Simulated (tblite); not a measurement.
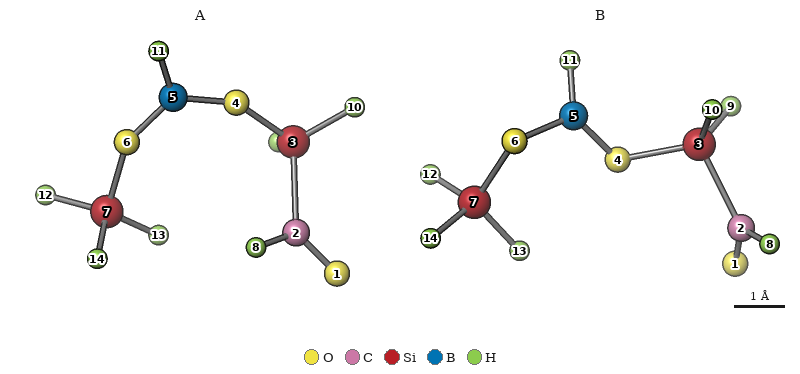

Two geometries of CH7BO3Si2, drawn at one scale. One is the start of a relaxation, the other its converged end. Style: ball-and-stick. Shown face on.

These are results of GFN2-xTB geometry optimisation, gas phase (tblite 0.8.0), not measurements. 

**Which of the two is the end point?**

Structure A is the relaxed one. Over 175 geometry steps the energy falls by 39.6 kcal/mol. H8 moves most after the best rigid fit: 2.28 Å. By element the largest moves are H 2.28 Å, O 1.44 Å, C 0.96 Å, Si 0.77 Å, B 0.59 Å. Some distances before and after: B5–O6 1.473 → 1.327 Å, O4–B5 1.455 → 1.340 Å, O6–Si7 1.720 → 1.620 Å, Si3–O4 1.690 → 1.614 Å. Among the angles between lasting bonds that change: Si3–O4–B5 112.9° → 150.4°, B5–O6–Si7 111.9° → 148.8°, O4–Si3–H10 114.2° → 104.1°. Among other motions, groups turn about Si3–O4 by about 165°, C2–Si3 by about 125°, O4–B5 by about 120°. The run took 1.2 s on 1 thread of Arm Neoverse V1, with other jobs on the host.
